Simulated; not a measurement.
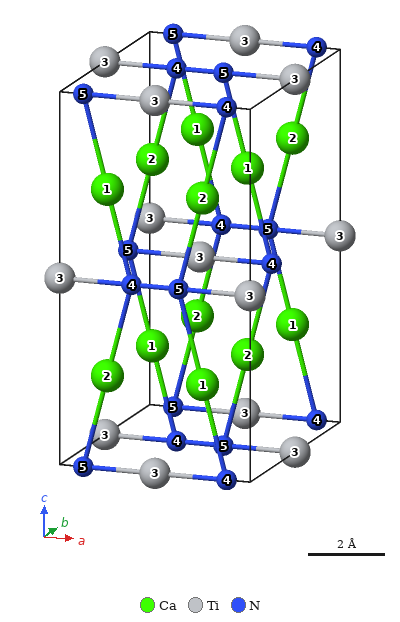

The input geometry (ball-and-stick view of the cell 4 times as large as that of the calculation, set on its symmetry axes, seen slightly off an axis; atoms are numbered from 1 in the order of the input).

Run report: Ca₂TiN₂, geometry relaxation (part 1 of 2)

Ca₂TiN₂ (Fmmm, 5 atoms in the cell), computed with DFT PBE, scalar-relativistic, plane waves, PAW, no spin polarisation.

The structure was made by a generator, so it may or may not be a known phase. Figures and captions count atoms from 1; the log counts them from 0 in places.

## Log
```
Engine: dft, x86_64-unknown-linux-gnu
Pseudopotentials: kind: paw
Pseudopotential: Ca, paw, valence charge 10, recommended cutoff 420 eV (normal), Ca.paw
Pseudopotential: Ti, paw, valence charge 12, recommended cutoff 420 eV (normal), Ti.paw
Pseudopotential: N, paw, valence charge 5, recommended cutoff 420 eV (normal), N.paw
Functional definition: PBE
  parameter kappa = 0.804
  parameter beta = 0.06672455060314922
  exchange = pbe_x(kappa = kappa, mu = beta*pi^2/3)
  correlation = pbe_c(beta = beta)
Crystal: 5 atoms, lattice volume = 95.088 Å³
Basis set: ecut = 420 eV, 1847 PW (Γ), exchange–correlation on 90×80×60 points (8 copies of the dense FFT grid, shifted against one another)
Bands: 26, of which v1, the nominal top of the filled ones, is band 21 counted from 1 (20 counted from 0)
Symmetry: 8 space group operations
Space group: Fmmm (ITA 69), of the structure as read, at distance tolerance 4.6e-5 Å
k-points: 171 of 1000
Non-local potential: Ca, projectors of the file, l = 0: 3, l = 1: 2, l = 2: 2
Non-local potential: Ti, projectors of the file, l = 0: 3, l = 1: 2, l = 2: 3, l = 3: 1
Non-local potential: N, projectors of the file, l = 0: 2, l = 1: 2, l = 2: 1
PAW form: soft (Blöchl's): semilocal exchange-correlation on the pseudo side does not see the compensation charge
PAW one-centre angular grid: Ca, 110 points (default); XC on 64 Gauss nodes
PAW one-centre angular grid: Ti, 590 points (default); XC on 64 Gauss nodes
PAW one-centre angular grid: N, 110 points (default); XC on 64 Gauss nodes
Initial density: superposition of atomic densities (neutral atoms: chi_scale 0, normalization atom), corrected by the library's trained network
Initial wavefunctions: pseudopotential atomic-orbital guess
Functional: x = pbe(κ = 0.804, μ = 0.2195149727645171), c = pbe(β = 0.06672455060314922)
SCF iter   1: F=—  HF=-6899.104682 eV  |F-HF|=—  |Δ(HF+E_count)|=         —  Δρ=1.51e-2  dr2=3.17e-1  ethr=1.77e-3  ⟨swp⟩=6.6  Hψ=23091  notcnv=0
preconditioner: auto → Kerker (q_TF=auto, 2.381 Å⁻¹)  [metal: Δε(μ)=0.004 eV  Ē_g=5.278 eV  σ=0.100 eV  W_gap=0.02  n_scr=26 (ndim 8)  ℏωp=15.2 eV  f_vac=0.000  D(μ)=4.50/eV (n_scr^D=32)]
SCF iter   2: F=—  HF=-6899.074894 eV  |F-HF|=—  |Δ(HF+E_count)|=   2.98e-2  Δρ=3.77e-3  dr2=1.92e-2  ethr=7.54e-4  ⟨swp⟩=1.4  Hψ=5893  notcnv=0  defer=13
SCF iter   3: F=—  HF=-6899.073987 eV  |F-HF|=—  |Δ(HF+E_count)|=   9.08e-4  Δρ=1.54e-3  dr2=2.67e-3  ethr=4.57e-5  ⟨swp⟩=1.9  Hψ=4652  notcnv=0  defer=13
SCF iter   4: F=—  HF=-6899.074288 eV  |F-HF|=—  |Δ(HF+E_count)|=   3.02e-4  Δρ=3.92e-4  dr2=2.07e-4  ethr=6.35e-6  ⟨swp⟩=2.0  Hψ=5377  notcnv=0  defer=13
SCF iter   5: F=—  HF=-6899.074316 eV  |F-HF|=—  |Δ(HF+E_count)|=   2.75e-5  Δρ=1.35e-4  dr2=1.85e-5  ethr=4.92e-7  ⟨swp⟩=2.0  Hψ=5011  notcnv=0  defer=13
SCF iter   6: F=—  HF=-6899.074324 eV  |F-HF|=—  |Δ(HF+E_count)|=   8.13e-6  Δρ=3.72e-5  dr2=1.43e-6  ethr=4.40e-8  ⟨swp⟩=2.3  Hψ=6513  notcnv=0  defer=20
SCF iter   7: F=—  HF=-6899.074325 eV  |F-HF|=—  |Δ(HF+E_count)|=   6.53e-7  Δρ=1.08e-5  dr2=1.22e-7  ethr=3.41e-9  ⟨swp⟩=2.0  Hψ=5615  notcnv=0  defer=20
SCF iter   8: F=-6899.074325 eV  HF=-6899.074325 eV  |F-HF|=4.42e-9  |Δ(HF+E_count)|=   4.21e-8  Δρ=2.81e-6  dr2=1.23e-8  ethr=2.38e-10  ⟨swp⟩=6.4  Hψ=16693  notcnv=0
SCF 1 converged in 8 iterations: F = -6899.074325 eV  dr2 = 1.23e-8
  greatest PAW one-centre occupation: 0.999 electrons in one spin orbital (limit 2), on the Ti atom at site 2 (counted from 0), in its partial waves of l = 0
relax step   1: F+E_penalty+E_count = -6899.07432462 eV  Δ(F+E_penalty+E_count) = +0.000e0 eV  max|allowed force component| = 1.318e-1 eV/Å  Δτ_max = 0.0000 Å  P = +0.157 GPa  Ω = 95.088 Å³  (8 SCF iters, dr2 threshold 1.00e-7 eV, accepted)
Crystal: 5 atoms, lattice volume = 94.970 Å³
Basis set: ecut = 420 eV, 1851 PW (Γ), exchange–correlation on 90×80×60 points (8 copies of the dense FFT grid, shifted against one another)
Initial density: handed on by an earlier stage of this run
Initial wavefunctions: those handed on with the density
iter 1 solved again at ethr=6.89e-6 eV; its pass at ethr=3.10e-3 eV (dr2=2.89e-3 eV) is discarded
SCF iter   1: F=—  HF=-6899.075639 eV  |F-HF|=—  |Δ(HF+E_count)|=         —  Δρ=1.01e-3  dr2=2.81e-3  ethr=6.89e-6  ⟨swp⟩=2.0  Hψ=24690  notcnv=0
preconditioner: auto → Kerker (q_TF=auto, 2.381 Å⁻¹)  [metal: Δε(μ)=0.002 eV  Ē_g=5.162 eV  σ=0.100 eV  W_gap=0.01  n_scr=26 (ndim 8)  ℏωp=15.2 eV  f_vac=0.000  D(μ)=4.77/eV (n_scr^D=36)]
SCF iter   2: F=—  HF=-6899.075355 eV  |F-HF|=—  |Δ(HF+E_count)|=   2.83e-4  Δρ=3.28e-4  dr2=3.35e-4  ethr=6.69e-6  ⟨swp⟩=1.6  Hψ=4567  notcnv=0
SCF iter   3: F=—  HF=-6899.075295 eV  |F-HF|=—  |Δ(HF+E_count)|=   6.09e-5  Δρ=1.46e-4  dr2=5.76e-5  ethr=7.98e-7  ⟨swp⟩=1.3  Hψ=4493  notcnv=0
SCF iter   4: F=—  HF=-6899.075285 eV  |F-HF|=—  |Δ(HF+E_count)|=   9.30e-6  Δρ=6.16e-5  dr2=3.83e-6  ethr=1.37e-7  ⟨swp⟩=2.0  Hψ=5033  notcnv=0
iter 5 did not close the SCF: its close was put off for the readings that it lacked (scf_convergence_deferred on its scf_iter line)
SCF iter   5: F=-6899.075285 eV  HF=-6899.075285 eV  |F-HF|=2.24e-8  |Δ(HF+E_count)|=   3.17e-7  Δρ=1.20e-5  dr2=1.89e-7  ethr=9.11e-9  ⟨swp⟩=2.0  Hψ=5850  notcnv=0
SCF iter   6: F=-6899.075285 eV  HF=-6899.075285 eV  |F-HF|=4.78e-9  |Δ(HF+E_count)|=   5.59e-8  Δρ=5.11e-6  dr2=3.37e-8  ethr=4.49e-10  ⟨swp⟩=2.9  Hψ=14453  notcnv=0
SCF 2 converged in 6 iterations: F = -6899.075285 eV  dr2 = 3.37e-8
relax step   2: F+E_penalty+E_count = -6899.07528503 eV  Δ(F+E_penalty+E_count) = -9.604e-4 eV  max|allowed force component| = 1.259e-1 eV/Å  Δτ_max = 0.0012 Å  P = +0.035 GPa  Ω = 94.970 Å³  energy of the carried Pulay correction = +1.408e-4 eV  (6 SCF iters, dr2 threshold 5.00e-7 eV, accepted)
Crystal: 5 atoms, lattice volume = 94.903 Å³
Basis set: ecut = 420 eV, 1859 PW (Γ), exchange–correlation on 90×80×60 points (8 copies of the dense FFT grid, shifted against one another)
iter 1 solved again at ethr=7.26e-6 eV; its pass at ethr=3.10e-3 eV (dr2=3.05e-3 eV) is discarded
SCF iter   1: F=—  HF=-6899.076266 eV  |F-HF|=—  |Δ(HF+E_count)|=         —  Δρ=1.16e-3  dr2=2.96e-3  ethr=7.26e-6  ⟨swp⟩=2.5  Hψ=24569  notcnv=0
preconditioner: auto → Kerker (q_TF=auto, 2.382 Å⁻¹)  [metal: Δε(μ)=0.002 eV  Ē_g=5.164 eV  σ=0.100 eV  W_gap=0.01  n_scr=26 (ndim 8)  ℏωp=15.2 eV  f_vac=0.000  D(μ)=4.76/eV (n_scr^D=36)]
SCF iter   2: F=—  HF=-6899.075955 eV  |F-HF|=—  |Δ(HF+E_count)|=   3.10e-4  Δρ=3.90e-4  dr2=3.90e-4  ethr=7.05e-6  ⟨swp⟩=1.8  Hψ=4726  notcnv=0
SCF iter   3: F=—  HF=-6899.075879 eV  |F-HF|=—  |Δ(HF+E_count)|=   7.63e-5  Δρ=1.58e-4  dr2=5.83e-5  ethr=9.28e-7  ⟨swp⟩=1.4  Hψ=4525  notcnv=0
SCF iter   4: F=—  HF=-6899.075867 eV  |F-HF|=—  |Δ(HF+E_count)|=   1.19e-5  Δρ=5.27e-5  dr2=2.36e-6  ethr=1.39e-7  ⟨swp⟩=2.0  Hψ=4957  notcnv=0
iter 5 did not close the SCF: its close was put off for the readings that it lacked (scf_convergence_deferred on its scf_iter line)
SCF iter   5: F=-6899.075867 eV  HF=-6899.075867 eV  |F-HF|=5.67e-8  |Δ(HF+E_count)|=   3.19e-8  Δρ=1.35e-5  dr2=2.50e-7  ethr=5.62e-9  ⟨swp⟩=2.0  Hψ=5888  notcnv=0
SCF iter   6: F=-6899.075867 eV  HF=-6899.075867 eV  |F-HF|=6.43e-9  |Δ(HF+E_count)|=   4.03e-8  Δρ=5.20e-6  dr2=3.14e-8  ethr=5.95e-10  ⟨swp⟩=2.8  Hψ=14325  notcnv=0
SCF 3 converged in 6 iterations: F = -6899.075867 eV  dr2 = 3.14e-8
relax step   3: F+E_penalty+E_count = -6899.07586725 eV  Δ(F+E_penalty+E_count) = -5.822e-4 eV  max|allowed force component| = 1.003e-2 eV/Å  Δτ_max = 0.0033 Å  P = +0.029 GPa  Ω = 94.903 Å³  energy of the carried Pulay correction = +2.205e-4 eV  (6 SCF iters, dr2 threshold 5.00e-7 eV, accepted)
Crystal: 5 atoms, lattice volume = 95.070 Å³
Basis set: ecut = 420 eV, 1867 PW (Γ), exchange–correlation on 90×80×60 points (8 copies of the dense FFT grid, shifted against one another)
iter 1 solved again at ethr=1.83e-7 eV; its pass at ethr=3.10e-3 eV (dr2=7.68e-5 eV) is discarded
SCF iter   1: F=—  HF=-6899.075694 eV  |F-HF|=—  |Δ(HF+E_count)|=         —  Δρ=1.95e-4  dr2=8.47e-5  ethr=1.83e-7  ⟨swp⟩=2.0  Hψ=24467  notcnv=0
preconditioner: auto → Kerker (q_TF=auto, 2.381 Å⁻¹)  [metal: Δε(μ)=0.002 eV  Ē_g=5.181 eV  σ=0.100 eV  W_gap=0.01  n_scr=26 (ndim 8)  ℏωp=15.2 eV  f_vac=0.000  D(μ)=4.77/eV (n_scr^D=36)]
SCF iter   2: F=—  HF=-6899.075685 eV  |F-HF|=—  |Δ(HF+E_count)|=   8.23e-6  Δρ=7.81e-5  dr2=1.04e-5  ethr=1.83e-7  ⟨swp⟩=1.9  Hψ=4797  notcnv=0
SCF iter   3: F=—  HF=-6899.075681 eV  |F-HF|=—  |Δ(HF+E_count)|=   4.47e-6  Δρ=3.58e-5  dr2=1.93e-6  ethr=2.49e-8  ⟨swp⟩=1.5  Hψ=4572  notcnv=0
SCF iter   4: F=—  HF=-6899.075681 eV  |F-HF|=—  |Δ(HF+E_count)|=   1.50e-7  Δρ=1.20e-5  dr2=2.28e-7  ethr=4.60e-9  ⟨swp⟩=2.1  Hψ=5534  notcnv=0
SCF iter   5: F=—  HF=-6899.075681 eV  |F-HF|=—  |Δ(HF+E_count)|=   1.57e-8  Δρ=3.48e-6  dr2=1.43e-8  ethr=5.43e-10  ⟨swp⟩=2.0  Hψ=5645  notcnv=0
SCF iter   6: F=-6899.075681 eV  HF=-6899.075681 eV  |F-HF|=2.09e-9  |Δ(HF+E_count)|=   2.71e-9  Δρ=1.72e-6  dr2=3.51e-9  ethr=1.92e-11  ⟨swp⟩=4.0  Hψ=13885  notcnv=0
SCF 4 converged in 6 iterations: F = -6899.075681 eV  dr2 = 3.51e-9
relax step   4: F+E_penalty+E_count = -6899.07568078 eV  Δ(F+E_penalty+E_count) = +1.865e-4 eV  max|allowed force component| = 2.384e-3 eV/Å  Δτ_max = 0.0004 Å  P = -0.026 GPa  Ω = 95.070 Å³  energy of the carried Pulay correction = +2.116e-5 eV  (6 SCF iters, dr2 threshold 8.07e-9 eV, accepted)
Initial wavefunctions: pseudopotential atomic-orbital guess (no wavefunctions were taken with the density)
iter 1 solved again at ethr=4.69e-6 eV; its pass at ethr=3.10e-3 eV (dr2=1.97e-3 eV) is discarded
SCF iter   1: F=—  HF=-6899.075627 eV  |F-HF|=—  |Δ(HF+E_count)|=         —  Δρ=4.43e-5  dr2=7.72e-8  ethr=4.69e-6  ⟨swp⟩=2.3  Hψ=30039  notcnv=0
eigensolver tolerance schedule: the retry pair's looser diagonalisation over-reported the residual by 25496.08 of it (diagonalisation noise at an unbounded share of the residual, at the tolerance the schedule requests for it); recorded, not acted on — ethr = c·dr2/N_el stays at c = 1.0e-1
preconditioner: auto → Kerker (q_TF=auto, 2.381 Å⁻¹)  [metal: Δε(μ)=0.003 eV  Ē_g=5.179 eV  σ=0.100 eV  W_gap=0.01  n_scr=26 (ndim 8)  ℏωp=15.2 eV  f_vac=0.000  D(μ)=4.77/eV (n_scr^D=36)]
SCF iter   2: F=—  HF=-6899.075636 eV  |F-HF|=—  |Δ(HF+E_count)|=   9.63e-6  Δρ=2.27e-5  dr2=2.38e-8  ethr=1.84e-10  ⟨swp⟩=3.7  Hψ=11070  notcnv=0
SCF iter   3: F=—  HF=-6899.075640 eV  |F-HF|=—  |Δ(HF+E_count)|=   3.61e-6  Δρ=4.91e-6  dr2=2.09e-9  ethr=5.67e-11  ⟨swp⟩=2.0  Hψ=5944  notcnv=0
SCF iter   4: F=—  HF=-6899.075640 eV  |F-HF|=—  |Δ(HF+E_count)|=   1.55e-7  Δρ=6.36e-7  dr2=2.30e-10  ethr=4.97e-12  ⟨swp⟩=2.0  Hψ=5965  notcnv=0
SCF iter   5: F=—  HF=-6899.075640 eV  |F-HF|=—  |Δ(HF+E_count)|=  8.19e-12  Δρ=2.97e-7  dr2=6.66e-11  ethr=1.00e-12  ⟨swp⟩=1.0  Hψ=4453  notcnv=0
SCF iter   6: F=-6899.075640 eV  HF=-6899.075640 eV  |F-HF|=3.64e-12  |Δ(HF+E_count)|=  6.64e-11  Δρ=6.19e-8  dr2=5.35e-12  ethr=1.00e-12  ⟨swp⟩=4.4  Hψ=14671  notcnv=0
SCF 5 converged in 6 iterations: F = -6899.075640 eV  dr2 = 5.35e-12
relax step   5: F+E_penalty+E_count = -6899.07563991 eV  Δ(F+E_penalty+E_count) = +4.087e-5 eV  max|allowed force component| = 2.621e-3 eV/Å  Δτ_max = 0.0000 Å  P = -0.027 GPa  Ω = 95.070 Å³  stress off target by 6.35e-2 GPa  SCF on the basis re-selected at this cell (its energy is not comparable with the rows above)  (6 SCF iters)
basis re-selected at this cell: Δ(F+E_penalty+E_count) = +4.087e-5 eV, ΔP = -0.001 GPa vs the last step (what re-selecting the basis moved, of the pressure what is left beyond the Pulay correction that the steps carried, after the strain that the cell walked since its last selection, with what the two solves' SCF thresholds leave and, on support functions, any second-order correction that the steps lacked; it is no measure of the basis error at this ecutwfc). This SCF's stress stands 6.35e-2 GPa from its target on what of the cell is left free (relax.cell.stress_tol is 5.00e-2 GPa) and its largest allowed force component is 2.62e-3 eV/Å (relax.f_tol is 1.00e-2 eV/Å): not within both, so this SCF does not close the relaxation
Crystal: 5 atoms, lattice volume = 95.029 Å³
iter 1 solved again at ethr=4.66e-8 eV; its pass at ethr=3.10e-3 eV (dr2=1.96e-5 eV) is discarded
SCF iter   1: F=—  HF=-6899.075693 eV  |F-HF|=—  |Δ(HF+E_count)|=         —  Δρ=9.10e-5  dr2=2.05e-5  ethr=4.66e-8  ⟨swp⟩=2.9  Hψ=25167  notcnv=0
preconditioner: auto → Kerker (q_TF=auto, 2.381 Å⁻¹)  [metal: Δε(μ)=0.003 eV  Ē_g=5.180 eV  σ=0.100 eV  W_gap=0.02  n_scr=26 (ndim 8)  ℏωp=15.2 eV  f_vac=0.000  D(μ)=4.77/eV (n_scr^D=36)]
SCF iter   2: F=—  HF=-6899.075692 eV  |F-HF|=—  |Δ(HF+E_count)|=   1.50e-6  Δρ=3.09e-5  dr2=2.77e-6  ethr=4.66e-8  ⟨swp⟩=1.6  Hψ=4578  notcnv=0
SCF iter   3: F=—  HF=-6899.075690 eV  |F-HF|=—  |Δ(HF+E_count)|=   1.99e-6  Δρ=1.35e-5  dr2=4.56e-7  ethr=6.58e-9  ⟨swp⟩=1.4  Hψ=4515  notcnv=0
SCF iter   4: F=—  HF=-6899.075690 eV  |F-HF|=—  |Δ(HF+E_count)|=   9.54e-8  Δρ=5.49e-6  dr2=3.61e-8  ethr=1.09e-9  ⟨swp⟩=2.0  Hψ=5708  notcnv=0
iter 5 did not close the SCF: its close was put off for the readings that it lacked (scf_convergence_deferred on its scf_iter line)
SCF iter   5: F=-6899.075690 eV  HF=-6899.075690 eV  |F-HF|=1.40e-10  |Δ(HF+E_count)|=   5.20e-9  Δρ=1.32e-6  dr2=2.15e-9  ethr=8.60e-11  ⟨swp⟩=2.0  Hψ=5776  notcnv=0
SCF iter   6: F=-6899.075690 eV  HF=-6899.075690 eV  |F-HF|=2.17e-10  |Δ(HF+E_count)|=  8.59e-10  Δρ=6.04e-7  dr2=4.07e-10  ethr=5.11e-12  ⟨swp⟩=2.2  Hψ=13657  notcnv=0
SCF 6 converged in 6 iterations: F = -6899.075690 eV  dr2 = 4.07e-10
relax step   6: F+E_penalty+E_count = -6899.07568953 eV  Δ(F+E_penalty+E_count) = -4.962e-5 eV  max|allowed force component| = 2.199e-3 eV/Å  Δτ_max = 0.0000 Å  P = +0.004 GPa  Ω = 95.029 Å³  energy of the carried Pulay correction = +4.541e-5 eV  (6 SCF iters, dr2 threshold 1.01e-8 eV, accepted)
iter 1 solved again at ethr=4.72e-6 eV; its pass at ethr=3.10e-3 eV (dr2=1.98e-3 eV) is discarded
SCF iter   1: F=—  HF=-6899.075650 eV  |F-HF|=—  |Δ(HF+E_count)|=         —  Δρ=4.70e-6  dr2=8.28e-9  ethr=4.72e-6  ⟨swp⟩=2.3  Hψ=30020  notcnv=0
eigensolver tolerance schedule: the retry pair's looser diagonalisation over-reported the residual by 239604.90 of it (diagonalisation noise at an unbounded share of the residual, at the tolerance the schedule requests for it); recorded, not acted on — ethr = c·dr2/N_el stays at c = 1.0e-1
SCF iter   2: F=—  HF=-6899.075649 eV  |F-HF|=—  |Δ(HF+E_count)|=   1.19e-6  Δρ=2.69e-6  dr2=3.11e-9  ethr=1.97e-11  ⟨swp⟩=4.0  Hψ=12804  notcnv=0
SCF iter   3: F=—  HF=-6899.075649 eV  |F-HF|=—  |Δ(HF+E_count)|=  3.66e-10  Δρ=1.74e-6  dr2=1.09e-9  ethr=7.40e-12  ⟨swp⟩=1.1  Hψ=4461  notcnv=0
SCF iter   4: F=—  HF=-6899.075649 eV  |F-HF|=—  |Δ(HF+E_count)|=  9.28e-11  Δρ=6.03e-7  dr2=1.29e-10  ethr=2.60e-12  ⟨swp⟩=2.0  Hψ=5470  notcnv=0
iter 5 did not close the SCF: its close was put off for the readings that it lacked (scf_convergence_deferred on its scf_iter line)
SCF iter   5: F=-6899.075649 eV  HF=-6899.075649 eV  |F-HF|=0.00e0  |Δ(HF+E_count)|=  2.73e-12  Δρ=8.07e-8  dr2=4.76e-12  ethr=1.00e-12  ⟨swp⟩=1.0  Hψ=4450  notcnv=0
SCF iter   6: F=-6899.075649 eV  HF=-6899.075649 eV  |F-HF|=0.00e0  |Δ(HF+E_count)|=  9.09e-13  Δρ=2.30e-8  dr2=5.02e-13  ethr=1.00e-12  ⟨swp⟩=2.7  Hψ=13780  notcnv=0
SCF 7 converged in 6 iterations: F = -6899.075649 eV  dr2 = 5.02e-13
relax step   7: F+E_penalty+E_count = -6899.07564927 eV  Δ(F+E_penalty+E_count) = +4.026e-5 eV  max|allowed force component| = 2.229e-3 eV/Å  Δτ_max = 0.0000 Å  P = +0.004 GPa  Ω = 95.029 Å³  stress off target by 1.15e-2 GPa  SCF on the basis re-selected at this cell (its energy is not comparable with the rows above)  (6 SCF iters)
```

Run time: the PBE cell relaxation behind this (5 atoms in its input) took 3.7 min on one thread of AMD EPYC (Zen 3), with a peak memory of 0.65 GiB. Command: `dft run input.yaml --threads 1 --pin off --max-ram 2560MiB --backend cpu --events-out ev --progress --plain --runs-dir out`. The host was shared with other jobs. The program was a development build.
